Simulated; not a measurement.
# Geometry relaxation, with input and output: V

System: V (1 atom in the cell).
Method: DFT, PBE, PAW with the program's default frozen-core files, scalar-relativistic, no spin polarisation.

The structure was built on a prototype by a generator; it need not be a known phase. It belongs to a series of runs on one base structure; here: cell relaxed at zero pressure.

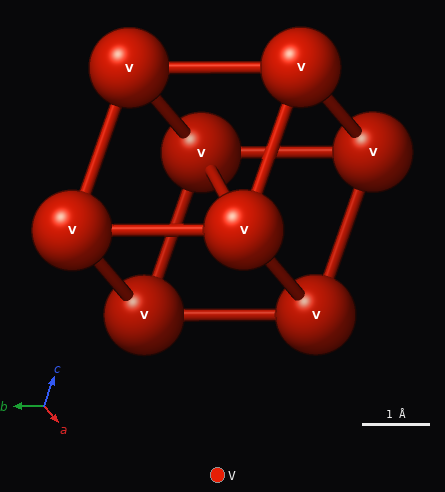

*The structure as given in the input (ball-and-stick view of the cell of the calculation, seen at an oblique angle). An atom can appear more than once, as a periodic image.*

### Results in brief

```csv
quantity,value
outcome,converged
space group (tolerance 0.01 Å),Im-3m (229)
electrons treated,13
free energy,−2912.4400 eV
Fermi energy,16.542 eV
pressure,0.00 GPa
final volume,13.48 Å³
largest force (length of the vector) at the end,under 0.001 eV/Å
final cell,"a = 2.597 Å, b = 2.597 Å, c = 2.597 Å, α = 109.47°, β = 109.47°, γ = 109.47°"
hardware,"1 thread of Intel Xeon (Sapphire Rapids), 32 GiB of memory available, shared host"
wall time,2.2 s
peak memory,0.38 GiB
```

### Remarks

The run has no spin polarisation, so a magnetic state may lie lower.

### Input file
```yaml
crystal:
  lattice:
    - [-1.4991847422, 1.4991847422, 1.4991847422]
    - [1.4991847422, -1.4991847422, 1.4991847422]
    - [1.4991847422, 1.4991847422, -1.4991847422]
  atoms:
    - { symbol: V, position: [0.0, 0.0, 0.0] }
kpoints:
  mp_grid: { grid: [18, 18, 18] }
scf:
  occupations: { method: fermi_dirac, width: 0.1 }
hamiltonian:
  xc: pbe
  pseudopotentials: { kind: paw }
output:
  forces: true
  stress: true
relax:
  f_tol: 0.005
  max_steps: 40
  cell: {}
```

Launch command:
```bash
dft run input.yaml --threads 1 --pin off --max-ram 3584MiB --backend cpu --events-out ev --progress --plain --runs-dir out
```

### Log
```
Engine: dft, x86_64-unknown-linux-gnu
Pseudopotentials: kind: paw
Pseudopotential: V, paw, valence charge 13, recommended cutoff 420 eV (normal), V.paw
Functional definition: PBE
  parameter kappa = 0.804
  parameter beta = 0.06672455060314922
  exchange = pbe_x(kappa = kappa, mu = beta*pi^2/3)
  correlation = pbe_c(beta = beta)
Crystal: 1 atoms, lattice volume = 13.478 Å³
Basis set: ecut = 420 eV, 249 PW (Γ), exchange–correlation on 36×36×36 points (8 copies of the dense FFT grid, shifted against one another)
Bands: 11, of which v1, the nominal top of the filled ones, is band 7 counted from 1 (6 counted from 0)
Symmetry: 48 space group operations
Space group: Im-3m (ITA 229), of the structure as read, at distance tolerance 2.4e-5 Å
k-points: 195 of 5832
Non-local potential: V, projectors of the file, l = 0: 3, l = 1: 2, l = 2: 3, l = 3: 1
PAW form: soft (Blöchl's): semilocal exchange-correlation on the pseudo side does not see the compensation charge
PAW one-centre angular grid: V, 590 points (default); XC on 64 Gauss nodes
Initial density: superposition of atomic densities (neutral atoms: chi_scale 0, normalization atom), corrected by the library's trained network
Initial wavefunctions: pseudopotential atomic-orbital guess
Functional: x = pbe(κ = 0.804, μ = 0.2195149727645171), c = pbe(β = 0.06672455060314922)
SCF iter   1: F=—  HF=-2912.439984 eV  |F-HF|=—  |Δ(HF+E_count)|=         —  Δρ=4.43e-3  dr2=7.45e-4  ethr=1.77e-3  ⟨swp⟩=4.0  Hψ=10808  notcnv=0
preconditioner: auto → none  [metal: Δε(μ)=0.010 eV  Ē_g=6.743 eV  σ=0.100 eV  W_gap=0.02  n_scr=0 (ndim 8)  ℏωp=22.6 eV  f_vac=0.000  D(μ)=1.75/eV (n_scr^D=18)]
SCF iter   2: F=—  HF=-2912.439965 eV  |F-HF|=—  |Δ(HF+E_count)|=   1.94e-5  Δρ=2.22e-3  dr2=1.84e-4  ethr=5.73e-6  ⟨swp⟩=1.0  Hψ=3705  notcnv=0
SCF iter   3: F=—  HF=-2912.440056 eV  |F-HF|=—  |Δ(HF+E_count)|=   9.08e-5  Δρ=1.15e-3  dr2=1.40e-4  ethr=1.41e-6  ⟨swp⟩=2.7  Hψ=3358  notcnv=0
SCF iter   4: F=—  HF=-2912.440013 eV  |F-HF|=—  |Δ(HF+E_count)|=   4.30e-5  Δρ=2.81e-5  dr2=4.99e-8  ethr=1.08e-6  ⟨swp⟩=2.9  Hψ=3398  notcnv=0
SCF iter   5: F=—  HF=-2912.440008 eV  |F-HF|=—  |Δ(HF+E_count)|=   5.15e-6  Δρ=1.65e-5  dr2=2.57e-8  ethr=3.84e-10  ⟨swp⟩=2.0  Hψ=3454  notcnv=0
SCF iter   6: F=-2912.440008 eV  HF=-2912.440008 eV  |F-HF|=2.64e-11  |Δ(HF+E_count)|=   6.35e-9  Δρ=1.26e-6  dr2=7.38e-11  ethr=1.97e-10  ⟨swp⟩=1.9  Hψ=6476  notcnv=0
SCF 1 converged in 6 iterations: F = -2912.440008 eV  dr2 = 7.38e-11
  greatest PAW one-centre occupation: 1.000 electrons in one spin orbital (limit 2), on the V atom at site 0 (counted from 0), in its partial waves of l = 0
relax step   1: F+E_penalty+E_count = -2912.44000765 eV  Δ(F+E_penalty+E_count) = +0.000e0 eV  max|allowed force component| = 0.000e0 eV/Å  Δτ_max = 0.0000 Å  P = -0.002 GPa  Ω = 13.478 Å³  (6 SCF iters, dr2 threshold 1.00e-7 eV, accepted)
Initial density: handed on by an earlier stage of this run
Initial wavefunctions: pseudopotential atomic-orbital guess (no wavefunctions were taken with the density)
iter 1 solved again at ethr=2.32e-9 eV; its pass at ethr=3.10e-3 eV (dr2=3.02e-7 eV) is discarded
SCF iter   1: F=—  HF=-2912.440009 eV  |F-HF|=—  |Δ(HF+E_count)|=         —  Δρ=1.21e-6  dr2=6.23e-11  ethr=2.32e-9  ⟨swp⟩=2.7  Hψ=16561  notcnv=0
preconditioner: auto → none  [metal: Δε(μ)=0.012 eV  Ē_g=6.746 eV  σ=0.100 eV  W_gap=0.03  n_scr=0 (ndim 8)  ℏωp=22.6 eV  f_vac=0.000  D(μ)=1.75/eV (n_scr^D=18)]
SCF iter   2: F=—  HF=-2912.440008 eV  |F-HF|=—  |Δ(HF+E_count)|=   1.06e-6  Δρ=4.95e-7  dr2=1.05e-11  ethr=1.00e-12  ⟨swp⟩=2.0  Hψ=3457  notcnv=0
SCF iter   3: F=-2912.440008 eV  HF=-2912.440008 eV  |F-HF|=3.18e-12  |Δ(HF+E_count)|=  1.36e-12  Δρ=1.80e-7  dr2=4.11e-12  ethr=1.00e-12  ⟨swp⟩=4.1  Hψ=6781  notcnv=0
SCF 2 converged in 3 iterations: F = -2912.440008 eV  dr2 = 4.11e-12
relax step   2: F+E_penalty+E_count = -2912.44000765 eV  Δ(F+E_penalty+E_count) = -1.455e-11 eV  max|allowed force component| = 0.000e0 eV/Å  Δτ_max = 0.0000 Å  P = -0.002 GPa  Ω = 13.478 Å³  stress off target by 1.65e-3 GPa  SCF on the basis re-selected at this cell (its energy is not comparable with the rows above)  (3 SCF iters)
basis re-selected at this cell: Δ(F+E_penalty+E_count) = -1.455e-11 eV, ΔP = +0.000 GPa vs the last step (what re-selecting the basis moved, of the pressure what is left beyond the Pulay correction that the steps carried, after the strain that the cell walked since its last selection, with what the two solves' SCF thresholds leave and, on support functions, any second-order correction that the steps lacked; it is no measure of the basis error at this ecutwfc). This SCF's stress stands 1.65e-3 GPa from its target on what of the cell is left free (relax.cell.stress_tol is 5.00e-2 GPa) and its largest allowed force component is 0.00e0 eV/Å (relax.f_tol is 5.00e-3 eV/Å): within both
SCF converged after 3 iterations
Free energy (F): -2912.440008 eV
Harris-Foulkes:  -2912.440008 eV  (|F-HF|=3.18e-12)
Internal energy: -2912.383177 eV  (E = F + TS)
E sigma→0 (E₀):  -2912.411592 eV
Entropy (-TS):   -0.056830 eV (-56.830 meV/atom)
Fermi energy:    16.541913 eV
--- Per-component energies (eV) ---
  E_band       = -144.457208
  E_kinetic    = 336.465958
  E_local      = -894.255104  (includes V_loc(G=0)·N_el)
  E_nonlocal   = -45.579760
  E_hartree    = 411.069858
  E_xc         = -130.519049
  E_vxc        = -165.472417  (∫ρ·V_xc dr)
  E_paw        = -1112.725917  (= ΣΔE_a)
  E_vpaw       = -197.755936  (= ΣTr[D̂ρ^β])
  E_aug_tail   = 0.000255  (compensation charges beyond the density's cutoff)
  E_ewald      = -1476.839417
  E_smearing   = -0.056830  (= −TS)
  E_closure    = 0.000000  (closes the sum)
  Σ components = -2912.440008   (vs F -2912.440008, Δ=0.00e0)
--- Forces (eV/Å), atoms counted from 1 ---
  atom   1  V      0.00000000    -0.00000000     0.00000000
  max |Σ_I F_I| component: 5.09e-31 eV/Å
--- Stress (GPa, compression-positive) ---
       -0.001645       0.000000       0.000000
        0.000000      -0.001645      -0.000000
        0.000000      -0.000000      -0.001645
  P = ⅓ Tr σ = -0.0016 GPa (-0.016 kbar)
--- Relaxed structure (1 steps of the walk, 1 accepted, 1 SCFs on fresh bases) ---
  F+E_penalty+E_count = -2912.44000765 eV   max|allowed force component| = 0.000e0 eV/Å   (the final SCF, on the basis selected at the relaxed cell)
  cell:  # Å, volume = 13.4780 Å³
    - [-1.4991847422, 1.4991847422, 1.4991847422]
    - [1.4991847422, -1.4991847422, 1.4991847422]
    - [1.4991847422, 1.4991847422, -1.4991847422]
  atoms:
    - { symbol: V, position: [0.0, 0.0, 0.0] }
```

### Trajectory as extended XYZ (Å, eV, eV/Å), 2 frames, from step=1 to step=2
```
1
Lattice="-1.4992 1.4992 1.4992 1.4992 -1.4992 1.4992 1.4992 1.4992 -1.4992" Properties=species:S:1:pos:R:3:forces:R:3 step=1 energy=-2912.44001 pressure_GPa=-0.00
V     0.0000    0.0000    0.0000    0.0000   0.0000   0.0000
1
Lattice="-1.4992 1.4992 1.4992 1.4992 -1.4992 1.4992 1.4992 1.4992 -1.4992" Properties=species:S:1:pos:R:3:forces:R:3 step=2 energy=-2912.44001 pressure_GPa=-0.00
V     0.0000    0.0000    0.0000    0.0000   0.0000   0.0000
```
